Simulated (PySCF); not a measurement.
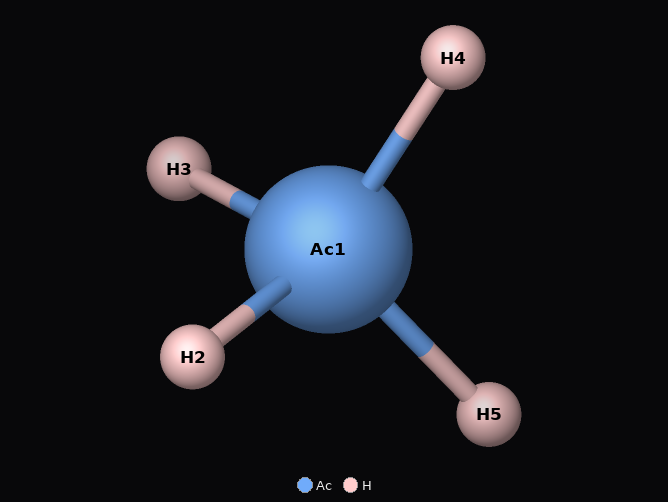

Atoms carry their numbers in the input. The species has charge −1 and is a spin singlet. The computed structure is the end point of a PBE0/RSC97/def2-TZVP with core potentials optimisation.

Give the bond lengths.

```
  bond  length (Å)
Ac1–H2       2.299
Ac1–H3       2.299
Ac1–H4       2.299
Ac1–H5       2.299
```

The search tried a few shapes and spins; others may lie lower.

Cost: the calculation behind this (5 atoms in its input) took 31 s (wall time) on 2 threads of Arm Neoverse V1. The host was shared with other jobs.
